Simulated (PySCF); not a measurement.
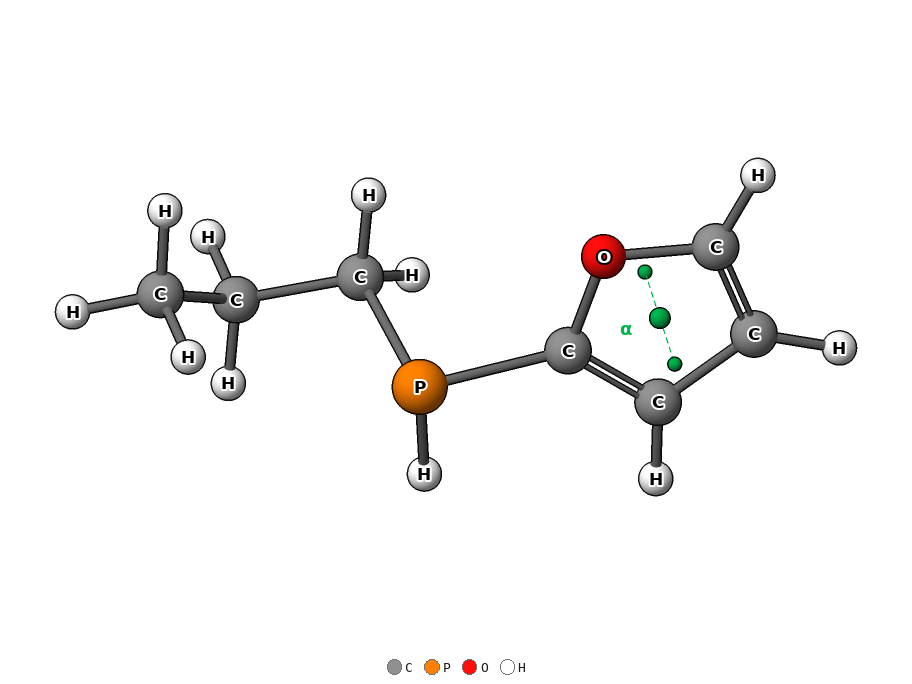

The small points mark where nucleus-independent chemical shifts (NICS) were computed: at the centre of each lettered ring and 1 Å above and below it. The geometry was computed by an optimisation with GFN2-xTB. No frequency run is at hand to confirm it as a minimum. Method: GIAO PBE0/pcSseg-1 NMR shielding, non-relativistic, gas phase (PySCF 2.14.0).

Give NICS(0), NICS(1) and the out-of-plane component NICS(1)zz for each ring (means of the two sides).

```csv
ring,members,NICS(0),NICS(1),NICS(1)zz
α,C4O,−11.7,−10.3,−26.4
```

Values in ppm.

Question. What do the values say about the ring currents?

Answer. Ring α: diatropic, as in an aromatic ring. NICS is one index among several.

The geometry is semi-empirical. Around P such bond lengths and angles can be off by a tenth of an ångström or more and by several degrees, and values that hang on the shape move with them.

Timing: the PBE0/pcSseg-1 NMR shielding run behind this (20 atoms in its input) needed 62 s on one thread of Arm Neoverse N1, with a peak memory of 0.96 GiB. The host was shared with other jobs, which can slow a run.
